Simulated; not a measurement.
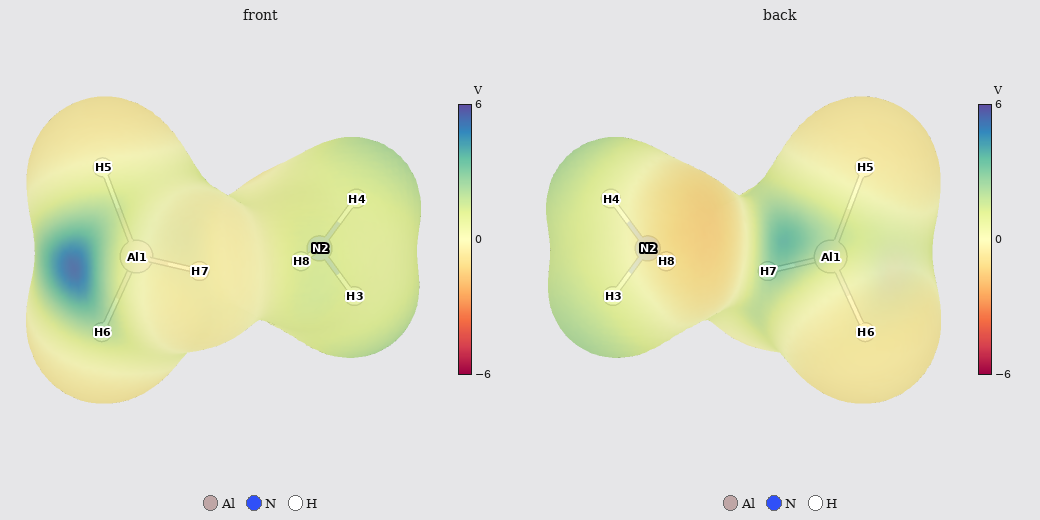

AlH$_{3}$···NH$_{3}$. The electrostatic potential painted on the density surface at 0.004 e/bohr³, seen from the front and from behind; red is negative and blue positive.

Not at a stationary point (largest force 0.9 eV/Å).

Theory: RKS revPBE-D4/def2-SVP.

```xyz
8

Al   -0.0588    0.4396   -0.5696
N    -0.0170    0.1198    2.5115
H    -0.8411   -0.0468    3.1025
H     0.8033    0.1456    3.1303
H     1.3866   -0.0344   -1.0718
H    -1.3867   -0.2981   -1.0781
H    -0.1808    1.7207    0.3417
H    -0.1207    1.0768    2.0999
```

Describe the electrostatic potential map.

The most negative region (about −1.5 V) lies over N2, the most positive (about +4.8 V) over Al1. N2 is a likely acceptor of a hydrogen bond.

Cost: the revPBE-D4/def2-SVP relaxation behind this (8 atoms in its input) took 12 s (wall time) on one thread of Arm Neoverse V1, with a peak memory of 0.11 GiB. The host was shared, so the time is rough. The program was a development build.
